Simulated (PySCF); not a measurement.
**H₁₁NOSi₄ (SMILES N[Si]([SiH3])([SiH3])O[SiH3]): density, localisation and related maps**

```yaml
atoms:
  - { symbol: N, position_ang: [0.2532, 0.0631, 1.9178] }
  - { symbol: Si, position_ang: [-0.3305, 0.1587, 0.2827] }
  - { symbol: Si, position_ang: [-1.7040, -1.6866, 0.0047] }
  - { symbol: Si, position_ang: [-1.0275, 2.2692, -0.4082] }
  - { symbol: O, position_ang: [1.0302, -0.0537, -0.6151] }
  - { symbol: Si, position_ang: [2.4523, -0.7335, -0.9492] }
  - { symbol: H, position_ang: [-0.3799, 0.2105, 2.6864] }
  - { symbol: H, position_ang: [1.1497, 0.4719, 2.1324] }
  - { symbol: H, position_ang: [-1.4810, -2.8306, 0.8984] }
  - { symbol: H, position_ang: [-1.6577, -2.2387, -1.3553] }
  - { symbol: H, position_ang: [-3.1033, -1.2872, 0.2240] }
  - { symbol: H, position_ang: [-1.5888, 3.0437, 0.7121] }
  - { symbol: H, position_ang: [-0.0071, 3.1454, -0.9989] }
  - { symbol: H, position_ang: [-2.1094, 2.1833, -1.3988] }
  - { symbol: H, position_ang: [2.2090, -2.0997, -1.4103] }
  - { symbol: H, position_ang: [3.0090, 0.1258, -1.9913] }
  - { symbol: H, position_ang: [3.2788, -0.7294, 0.2586] }
```

Geometry: GFN2-xTB.

Theory: PySCF 2.14.0, PBE0/pcSseg-1, SCF density, gas phase, non-relativistic.

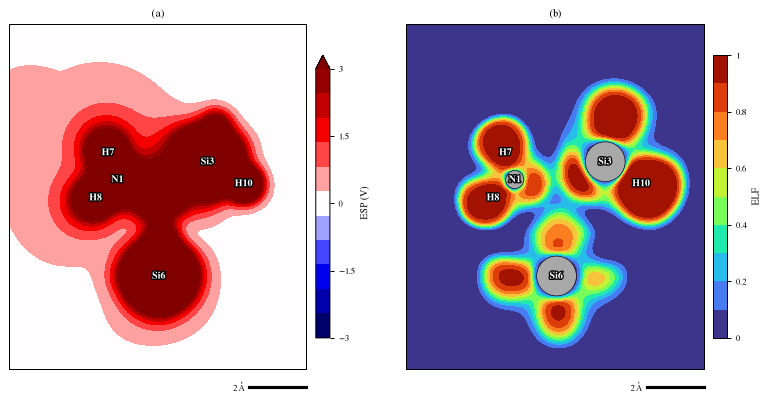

Figure 1. (a) electrostatic potential; (b) ELF on the plane of atoms H7, N1 and H8. Grey discs cover the atomic cores in the ELF map.

**What do the fields say about this system?**

- Atoms in the plane: N, Si and H.
- N–H (1.01 Å): the ELF climbs to about 1 towards the hydrogen, as it does in any bond to H; an ordinary covalent bond to hydrogen.
- Si–H (1.47 Å): the ELF climbs to about 1 towards the hydrogen.
- The potential has no marked negative region in this plane.

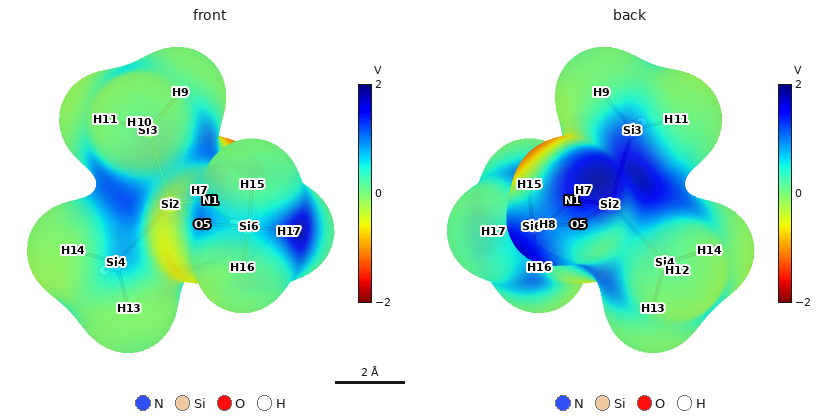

Figure 2. The electrostatic potential painted on the density surface at 0.002 e/bohr³, seen from the front and from behind; red is negative and blue positive.

**Where is the surface potential most negative and most positive?**

The most negative region (about −1.1 V) lies over N1, the most positive (about +1.8 V) over Si2, Si6, H7 and H8. N1 is a likely acceptor of a hydrogen bond.

**How polar is the molecule by this calculation?**

Its dipole moment is 1.64 D.

The PBE0/pcSseg-1 NMR shielding run behind this (17 atoms in its input) took 44 s on one thread of Arm Neoverse V1, with a peak memory of 0.84 GiB. The host was shared, so the time is rough.
